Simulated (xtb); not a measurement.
**C₂H₁₀GeSi₃: frequency calculation (part 1 of 2)**

System: C₂H₁₀GeSi₃, SMILES C#C[SiH2][SiH]([SiH3])[GeH3].
Method: GFN2-xTB (xtb 6.7.1).

The geometry was optimised with GFN2-xTB.

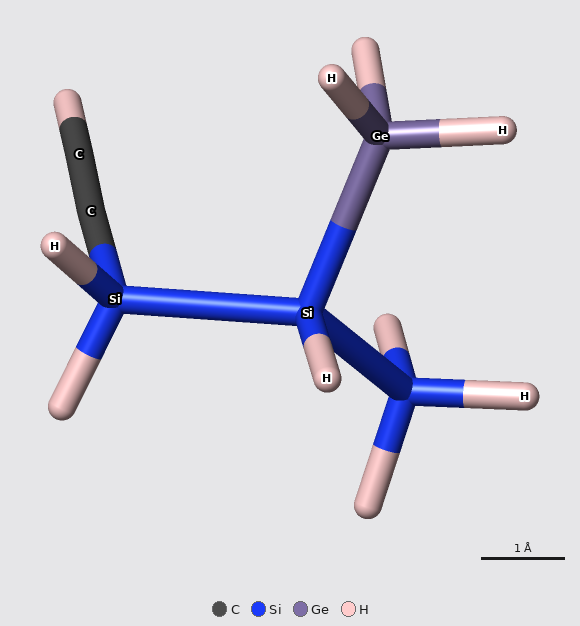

**Figure 1.** The structure as given in the input (stick view, seen at a tilt). Sticks mark near contacts.

**Input (mol.xyz)**
```
16

C     -1.073365    -2.800948    -1.342720
C     -0.077084    -2.287654    -0.906860
Si     1.415542    -1.443305    -0.212136
Si     0.763392     0.723895     0.368677
Si    -0.045705     2.049381    -1.363107
Ge    -0.815148     0.617143     2.115241
H     -1.938134    -3.261349    -1.727856
H      2.441175    -1.477095    -1.264842
H      1.882933    -2.290539     0.895179
H      1.938143     1.383969     0.981690
H     -1.213831     1.424800    -1.987939
H      0.966624     2.225649    -2.407078
H     -0.451010     3.390556    -0.932615
H     -0.393006    -0.109615     3.363397
H     -1.301480     1.932745     2.661520
H     -2.099047    -0.077644     1.759438
```

**File input.inp**
```
$hess
   sccacc=100
$end
```

Command:
```bash
xtb mol.xyz -I input.inp --hess -c 0 | tee out.txt
```

**The program's output**
```
* xtb version 6.7.1
   ID    Z sym.   atoms
    1    6 C      1, 2
    2   14 Si     3-5
    3   32 Ge     6
    4    1 H      7-16

           -------------------------------------------------
          |                Calculation Setup                |
           -------------------------------------------------

          program call               : xtb mol.xyz -I input.inp --hess -c 0
          coordinate file            : mol.xyz
          omp threads                :                     1

           -------------------------------------------------
          |                 G F N 2 - x T B                 |
           -------------------------------------------------

      * Hamiltonian:
        H0-scaling (s, p, d)           1.850000    2.230000    2.230000
        zeta-weighting                 0.500000
      * Dispersion:
        s8                             2.700000
        a1                             0.520000
        a2                             5.000000
        s9                             5.000000
      * Repulsion:
        kExp                           1.500000    1.000000
        rExp                           1.000000
      * Coulomb:
        alpha                          2.000000
        third order                    shell-resolved
        anisotropic                    true
        a3                             3.000000
        a5                             4.000000
        cn-shift                       1.200000
        cn-exp                         4.000000
        max-rad                        5.000000

          ...................................................
          :                      SETUP                      :
          :.................................................:
          :  # basis functions                  58          :
          :  # atomic orbitals                  54          :
          :  # shells                           26          :
          :  # electrons                        34          :
          :  max. iterations                   250          :
          :  Hamiltonian                  GFN2-xTB          :
          :  restarted?                      false          :
          :  GBSA solvation                  false          :
          :  PC potential                    false          :
          :  electronic temp.          300.0000000     K    :
          :  accuracy                    1.0000000          :
          :  -> integral cutoff          0.2500000E+02      :
          :  -> integral neglect         0.1000000E-07      :
          :  -> SCF convergence          0.1000000E-05 Eh   :
          :  -> wf. convergence          0.1000000E-03 e    :
          :  Broyden damping             0.4000000          :
          :  net charge                          0          :
          :  unpaired electrons                  0          :
          ...................................................

 iter      E             dE          RMSdq      gap      omega  full diag
   1    -16.4225497 -0.164225E+02  0.852E+00    3.92       0.0  T
   2    -16.5201531 -0.976034E-01  0.555E+00    3.48       1.0  T
   3    -16.6055430 -0.853899E-01  0.269E+00    3.78       1.0  T
   4    -16.6091124 -0.356944E-02  0.182E+00    3.75       1.0  T
   5    -16.6198449 -0.107325E-01  0.450E-01    3.77       1.0  T
   6    -16.6186843  0.116062E-02  0.416E-01    3.78       1.0  T
   7    -16.6206628 -0.197851E-02  0.220E-01    3.78       1.0  T
   8    -16.6207134 -0.506466E-04  0.151E-01    3.78       1.0  T
   9    -16.6207476 -0.342343E-04  0.406E-02    3.78       1.0  T
  10    -16.6207485 -0.836708E-06  0.263E-02    3.78       1.0  T
  11    -16.6207493 -0.838562E-06  0.126E-02    3.78       2.0  T
  12    -16.6207496 -0.231181E-06  0.479E-03    3.78       5.2  T
  13    -16.6207496 -0.359023E-07  0.213E-03    3.78      11.7  T
  14    -16.6207496 -0.207053E-08  0.107E-03    3.78      23.4  T
  15    -16.6207496 -0.171307E-08  0.429E-04    3.78      58.3  T
  16    -16.6207496 -0.176104E-09  0.151E-04    3.78     165.7  T

   *** convergence criteria satisfied after 16 iterations ***

         #    Occupation            Energy/Eh            Energy/eV
      -------------------------------------------------------------
         1        2.0000           -0.7793490             -21.2072
       ...           ...                  ...                  ...
        11        2.0000           -0.4250543             -11.5663
        12        2.0000           -0.4249581             -11.5637
        13        2.0000           -0.4207912             -11.4503
        14        2.0000           -0.4146169             -11.2823
        15        2.0000           -0.4081613             -11.1066
        16        2.0000           -0.3677543             -10.0071
        17        2.0000           -0.3623697              -9.8606 (HOMO)
        18                         -0.2235164              -6.0822 (LUMO)
        19                         -0.2175451              -5.9197
        20                         -0.2148397              -5.8461
        21                         -0.2008690              -5.4659
        22                         -0.1967991              -5.3552
       ...                                ...                  ...
        54                          1.5100585              41.0908
      -------------------------------------------------------------
                  HL-Gap            0.1388533 Eh            3.7784 eV
             Fermi-level           -0.2929431 Eh           -7.9714 eV

 SCC (total)                   0 d,  0 h,  0 min,  0.042 sec
 SCC setup                      ...        0 min,  0.000 sec (  0.698%)
 Dispersion                     ...        0 min,  0.000 sec (  0.381%)
 classical contributions        ...        0 min,  0.000 sec (  0.128%)
 integral evaluation            ...        0 min,  0.006 sec ( 14.901%)
 iterations                     ...        0 min,  0.022 sec ( 51.970%)
 molecular gradient             ...        0 min,  0.013 sec ( 30.777%)
 printout                       ...        0 min,  0.000 sec (  0.979%)

         :::::::::::::::::::::::::::::::::::::::::::::::::::::
         ::                     SUMMARY                     ::
         :::::::::::::::::::::::::::::::::::::::::::::::::::::
         :: total energy             -16.383382528411 Eh    ::
         :: gradient norm              0.000065914528 Eh/a0 ::
         :: HOMO-LUMO gap              3.778391426646 eV    ::
         ::.................................................::
         :: SCC energy               -16.620662949742 Eh    ::
         :: -> isotropic ES            0.027168457736 Eh    ::
         :: -> anisotropic ES         -0.001446520012 Eh    ::
         :: -> anisotropic XC          0.015914310056 Eh    ::
         :: -> dispersion             -0.013930113289 Eh    ::
         :: repulsion energy           0.237280421330 Eh    ::
         :: add. restraining           0.000000000000 Eh    ::
         :: total charge              -0.000000000000 e     ::
         :::::::::::::::::::::::::::::::::::::::::::::::::::::

           -------------------------------------------------
          |                Numerical Hessian                |
           -------------------------------------------------
step length          :   0.00500
SCC accuracy         : 100.00000
Hessian scale factor :   1.00000
frozen atoms in %    :   0.00000    0
RMS gradient         :   0.00007
estimated CPU  time      0.04 min

writing file <hessian>.

 projected vibrational frequencies (cm⁻¹)
eigval :       -0.00    -0.00    -0.00     0.00     0.00     0.00
eigval :       14.42    41.28    48.86    49.77    78.84    81.61
eigval :      130.04   207.80   254.16   296.82   338.05   345.97
eigval :      379.99   396.89   430.33   448.60   485.26   559.40
eigval :      580.75   605.81   636.57   675.98   686.03   694.96
eigval :      772.25   795.30   797.47   809.53   820.93   895.08
eigval :      898.45  1899.34  1987.32  2001.04  2081.81  2188.58
eigval :     2197.19  2202.98  2235.94  2245.58  2250.90  3349.93
           -------------------------------------------------
          |                Property Printout                |
           -------------------------------------------------

    * Orbital Energies and Occupations

         #    Occupation            Energy/Eh            Energy/eV
      -------------------------------------------------------------
         1        2.0000           -0.7793491             -21.2072
       ...           ...                  ...                  ...
         5        2.0000           -0.5730380             -15.5932
         6        2.0000           -0.5126882             -13.9510
         7        2.0000           -0.4374293             -11.9031
         8        2.0000           -0.4345545             -11.8248
         9        2.0000           -0.4329807             -11.7820
        10        2.0000           -0.4312961             -11.7362
        11        2.0000           -0.4250549             -11.5663
        12        2.0000           -0.4249585             -11.5637
        13        2.0000           -0.4207914             -11.4503
        14        2.0000           -0.4146170             -11.2823
        15        2.0000           -0.4081616             -11.1066
        16        2.0000           -0.3677547             -10.0071
        17        2.0000           -0.3623697              -9.8606 (HOMO)
        18                         -0.2235164              -6.0822 (LUMO)
        19                         -0.2175453              -5.9197
        20                         -0.2148398              -5.8461
        21                         -0.2008688              -5.4659
        22                         -0.1967989              -5.3552
        23                         -0.1870551              -5.0900
        24                         -0.1679063              -4.5690
        25                         -0.1634289              -4.4471
        26                         -0.1478432              -4.0230
        27                         -0.1384801              -3.7682
        28                         -0.1225240              -3.3340
       ...                                ...                  ...
        54                          1.5100579              41.0908
      -------------------------------------------------------------
                  HL-Gap            0.1388534 Eh            3.7784 eV
             Fermi-level           -0.2929431 Eh           -7.9714 eV

     #   Z          covCN         q      C6AA      α(0)
     1   6 C        1.910    -0.081    33.320     9.322
     2   6 C        1.862    -0.138    35.033     9.561
     3  14 Si       3.649     0.388   100.327    19.204
     4  14 Si       3.716     0.273   102.870    19.420
     5  14 Si       3.692     0.367   100.559    19.208
     6  32 Ge       3.742     0.023   171.433    23.504
     7   1 H        0.928     0.070     2.081     2.256
     8   1 H        0.916    -0.114     6.088     3.859
     9   1 H        0.916    -0.093     5.334     3.612
    10   1 H        0.913    -0.136     7.034     4.148
    11   1 H        0.918    -0.122     6.384     3.952
    12   1 H        0.918    -0.127     6.597     4.017
    13   1 H        0.918    -0.108     5.844     3.781
    14   1 H        0.937    -0.063     4.414     3.285
    15   1 H        0.937    -0.065     4.470     3.305
    16   1 H        0.937    -0.076     4.772     3.416

 Mol. C6AA /au·bohr⁶  :       5994.380702
 Mol. C8AA /au·bohr⁸  :     271660.110894
 Mol. α(0) /au        :        135.850514

Wiberg/Mayer (AO) data.
largest (>0.10) Wiberg bond orders for each atom

 ---------------------------------------------------------------------------
     #   Z sym  total        # sym  WBO       # sym  WBO       # sym  WBO
```

Run time: the xtb run behind this (16 atoms in its input) took 2.9 s (wall time) on one thread of AMD EPYC (Zen 3). The host was shared with other jobs.
